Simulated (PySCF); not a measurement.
```tsv
atom	x (Å)	y (Å)	z (Å)
Ge	-0.0369	0.7970	0.1253
C	1.5191	-0.4031	-0.1066
C	-1.6165	-0.3525	0.4001
H	-0.1642	1.6525	-1.0960
H	0.2178	1.6720	1.3173
H	2.4315	0.1559	-0.2959
H	1.6789	-1.0093	0.7819
H	1.3667	-1.0796	-0.9447
H	-1.6821	-1.0886	-0.3974
H	-2.5449	0.2062	0.4207
H	-1.5282	-0.8896	1.3411
N	-2.1004	2.9281	0.4084
N	-2.8198	3.0594	-0.8170
H	-2.6944	2.6549	1.1925
H	-1.6907	3.8323	0.6262
H	-2.8336	2.1492	-1.2684
H	-3.7825	3.3672	-0.6770
```

Geometry: GFN2-xTB.

Theory: PySCF 2.14.0, PBE0-D3(BJ)/def2-SVPD, SCF density, gas phase.

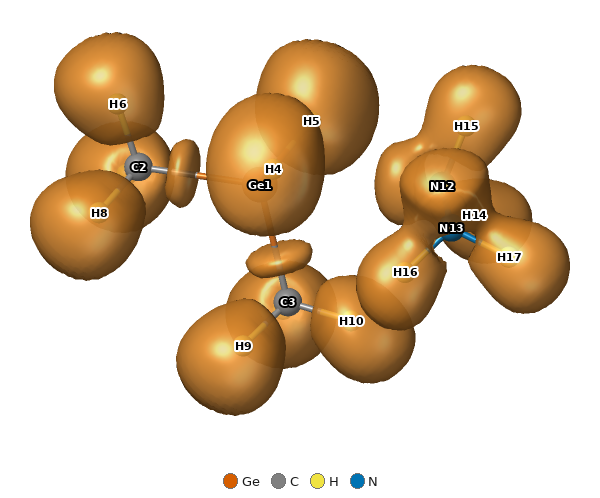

C2H8Ge···H4N2. Isosurface of the ELF at 0.8 (orange), seen at an oblique angle. Core shells and regions of very low density are left out.

Q: What do the ELF domains correspond to?

A: At this value the surface marks out one region between bonded N–N atoms (shared pairs), eight regions around hydrogen nuclei, two lobes of the valence shell of C pointing towards Ge (polar bonds) and two joined regions spread over several atoms (H, N), in which their bonds and any lone pairs are merged.

Values along some short contacts:
Ge1···N12 (2.98 Å): the ELF dips to about 0.05 between them. N–N (1.43 Å): the ELF peaks at about 0.90 between the atoms: a covalent bond.

Time and hardware: the PySCF run behind this (17 atoms in its input) took 34 s of wall time on one thread of Intel Xeon 6975P-C, with a peak memory of 0.79 GiB. The host was shared with other jobs.
